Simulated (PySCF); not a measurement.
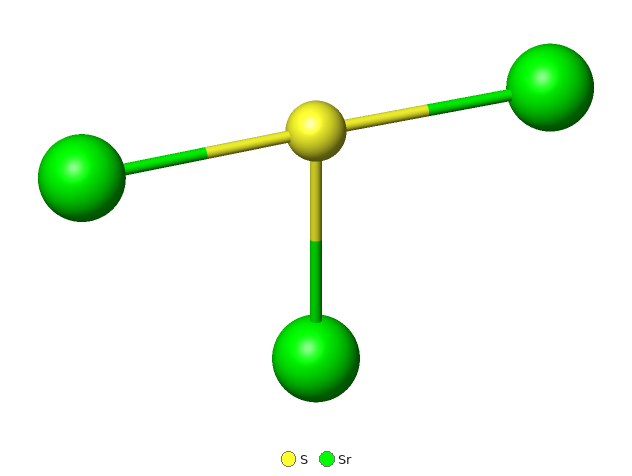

A ball-and-stick model of a molecule. Every bond is drawn as one stick, whatever its order.

Charge +1, doublet. The geometry was computed by an optimisation with PBE0/def2-TZVP with core potentials.

Count the atoms of each element.

Sr₃S⁺, 4 atoms: 3 strontium and 1 sulfur.

How many atoms are distinct by symmetry?

3: 1 S, 1 Sr, 2 Sr.

Which point group does it belong to?

C2v.

How many bonds of each kind are drawn?

3 S–Sr. Sticks follow a distance rule.

More results for the same structure follow; atom numbers are the same in all pictures, views and colours differ.

## Shape

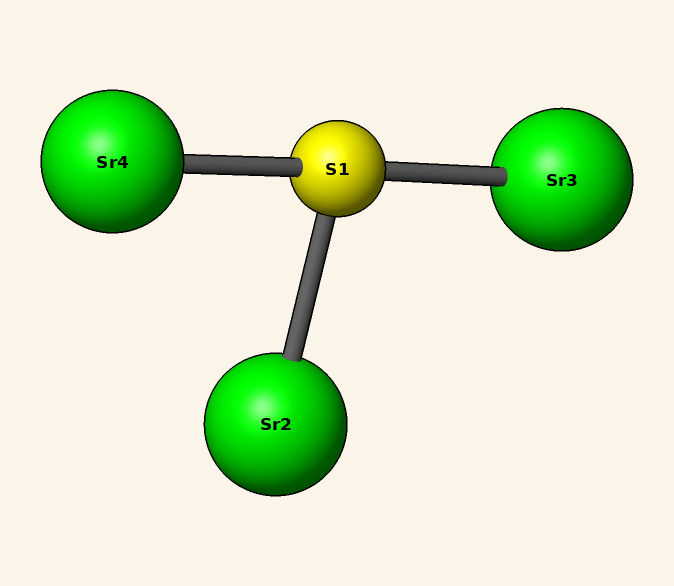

Numbered structure.

Describe the coordination of atom 1.

S1 has 3 neighbours (Sr2 at 2.77, Sr3 at 2.72, Sr4 at 2.72 Å); the arrangement is T-shaped.

## Spin distribution

The questions are on Mulliken spin populations. Level of theory: UKS-based PBE0, S def2-TZVP, Sr def2-TZVP with ECP28; scalar-relativistic core potentials; density fitting (PySCF 2.14.0).

List the Mulliken spin populations.

| atom | value (e) |
| --- | --- |
| S1 | 0.00 |
| Sr2 | −0.26 |
| Sr3 | 0.63 |
| Sr4 | 0.63 |

The run warned: a mode under 25 cm-1 is near the numerical noise.

## Electronic properties

Level of theory: UKS-based PBE0, S def2-TZVP, Sr def2-TZVP with ECP28; scalar-relativistic core potentials; density fitting (PySCF 2.14.0).

What is the harmonic zero-point energy?

4.4 kJ/mol.

Give the HOMO energy (Kohn–Sham orbital) at this level.

−6.64 eV.

What is the ⟨S²⟩ of the determinant?

0.842.

Give the mean static polarisability at this level.

533.4 bohr³.

The run warned: a mode under 25 cm-1 is near the numerical noise.

## Vibrations

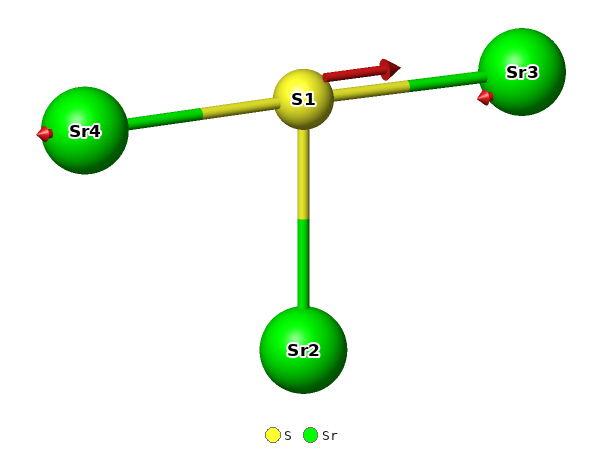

The arrows show one normal mode. Harmonic vibrations computed with UKS-based PBE0, S def2-TZVP, Sr def2-TZVP with ECP28; scalar-relativistic core potentials; density fitting (PySCF 2.14.0) at a stationary point of the same level.

Describe the motion.

Mostly out-of-phase stretching of 2 Sr–S bonds.

Estimate its harmonic wavenumber.

275 cm⁻¹, infrared intensity 119 km/mol; it is mode 6 of 6 counted from the lowest.

The run warned: a mode under 25 cm-1 is near the numerical noise.

Mulliken values depend strongly on the basis set. Its softest mode lies under 30 cm⁻¹, so another, bent or twisted shape can't be ruled out.

Time and hardware: the PySCF run behind this (4 atoms in its input) took 98 s of wall time on 8 threads (processor not recorded).
